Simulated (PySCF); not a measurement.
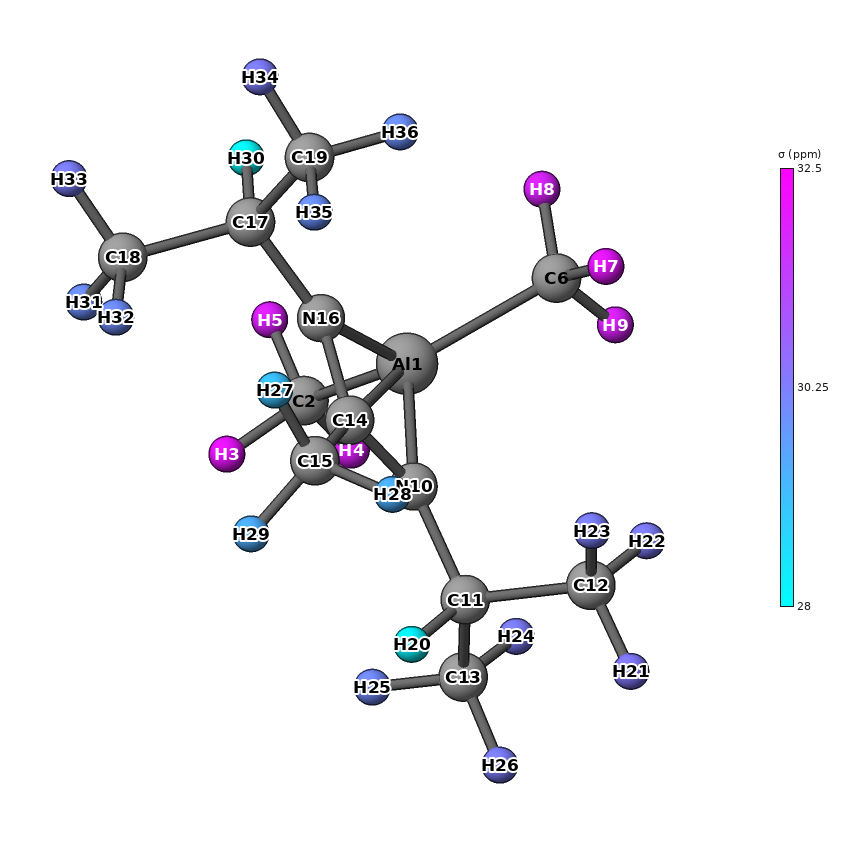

Atoms are coloured by their isotropic NMR shieldings (H only, the others grey). The geometry was computed by an optimisation with PBE0-D3(BJ)/def2-SVP. No frequency run is at hand to confirm it as a minimum. Level of theory: GIAO PBE0/pcSseg-1 (pcSseg-2 on Al) NMR shielding, non-relativistic, gas phase (PySCF 2.14.0).

Which H atom is the most shielded (lowest chemical shift)?

H3 (32.11 ppm).

Which H atom is the least shielded (highest chemical shift)?

H30 (28.05 ppm).

How wide is the range of H shifts?

4.06 ppm.

List the isotropic NMR shieldings of the H atoms.

| atom | σ (ppm) |
| --- | --- |
| H3 | 32.11 |
| H4 | 31.96 |
| H5 | 31.91 |
| H7 | 32.09 |
| H8 | 31.85 |
| H9 | 31.90 |
| H20 | 28.15 |
| H21 | 30.33 |
| H22 | 30.27 |
| H23 | 30.22 |
| H24 | 30.24 |
| H25 | 30.03 |
| H26 | 30.25 |
| H27 | 29.07 |
| H28 | 29.36 |
| H29 | 29.40 |
| H30 | 28.05 |
| H31 | 29.94 |
| H32 | 29.99 |
| H33 | 30.23 |
| H34 | 30.26 |
| H35 | 29.91 |
| H36 | 29.93 |

The PBE0/pcSseg-1 Al:pcSseg-2 NMR shielding run behind this (36 atoms in its input) took 2.8 min of wall time on 2 threads of Intel Xeon Platinum 8259CL, with a peak memory of 3.1 GiB. The host was shared with other jobs.
